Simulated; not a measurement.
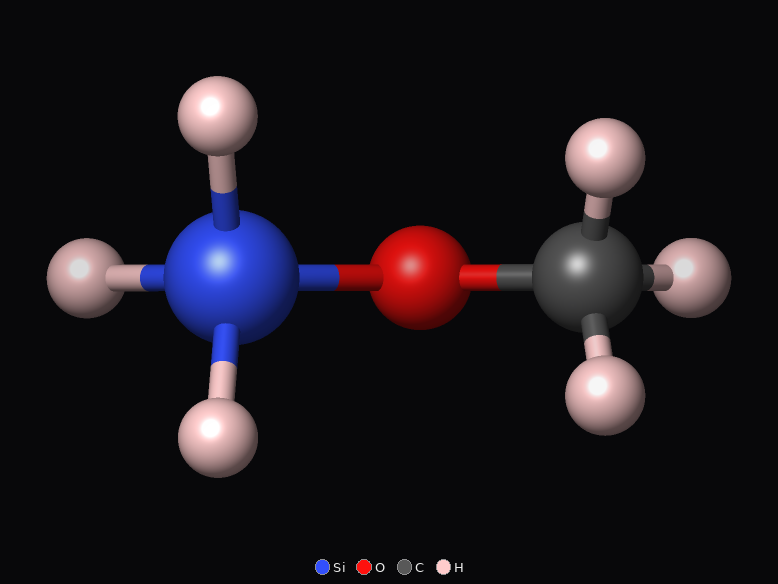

Rendered structure (ball-and-stick style).

What does the picture show?

The molecule is CH₆OSi. The point group is Cs. Coordination: 1 Si tetrahedral; 1 O bent; 1 C tetrahedral.

More results for the same structure follow; atom numbers are the same in all pictures, views and colours differ. The geometry was computed by an optimisation with PBE0-D4/def2-TZVP.

Shape

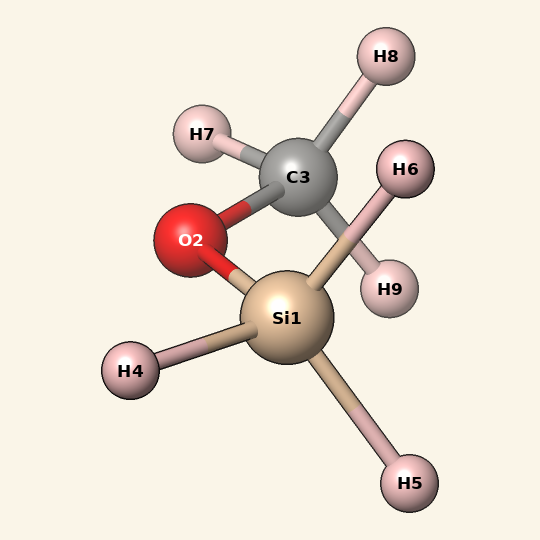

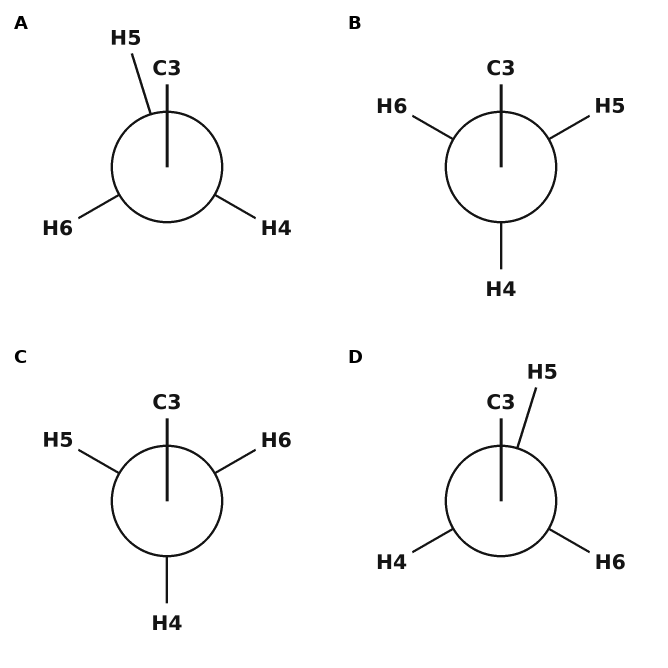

Depth is shown by fading: the farther an atom, the more it takes the colour of the background. Bonds that would overlap in a projection are set slightly apart.

> Which Newman projection shows the view along O2–Si1, with O2 in front?

C. The torsion angle C3–O2–Si1–H4 is 180°, antiperiplanar (anti).

Vibrations

Harmonic vibrations computed with RKS PBE0-D4/def2-TZVP at a stationary point of the same level.

> How many vibrational modes are there, and where do they lie?

21 modes: 96, 130, 215, 714, 723, 787, 940, 955, 978, 1154, 1182, 1216, 1481, 1495, 1497, 2201, 2206, 2259, 3011, 3070, 3123 cm⁻¹.

Electronic properties

Method: RKS r2SCAN-D4/def2-TZVPP.

> Estimate the dispersion correction.

−3.0 kJ/mol.

Charges

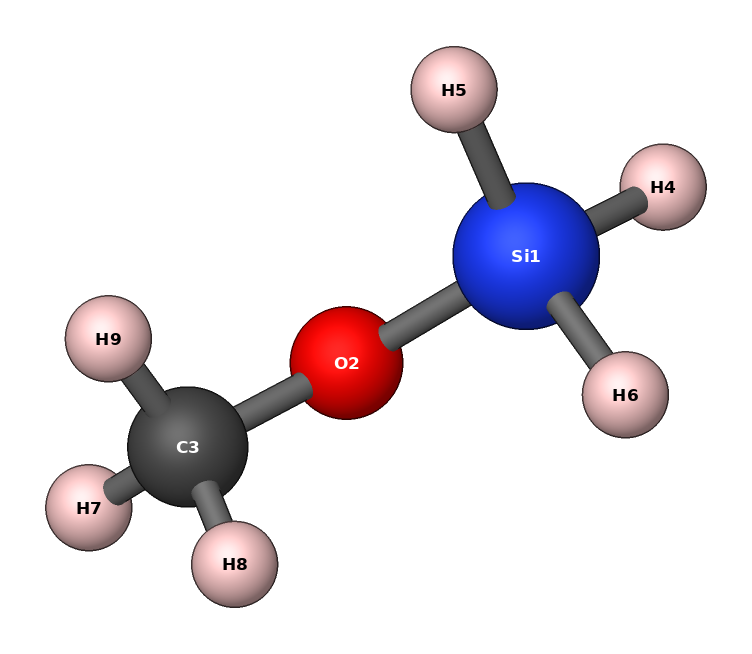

The questions are on Mulliken charges. Method: RKS PBE0-D4/def2-TZVP.

> Which atom carries the highest charge (most positive or least negative)?

Si1 (0.30 e).

> And the lowest?

O2 (−0.35 e).

List the Mulliken charges.

```
atom  value (e)
 Si1       0.30
  O2      −0.35
  C3      −0.21
  H4      −0.03
  H5      −0.04
  H6      −0.04
  H7       0.13
  H8       0.12
  H9       0.12
```

Mulliken values depend strongly on the basis set and can even reverse the polarity of a bond.

Wall times with 9 atoms in the input: r2SCAN-D4/def2-TZVPP, 0.7 s; PBE0-D4/def2-TZVP relaxation, 2.7 s; PBE0-D4/def2-TZVP vibrational analysis, 16 s. They ran on 4 threads (processor not recorded). The times give a sense of scale, and aren't a controlled comparison. The program was a development build.
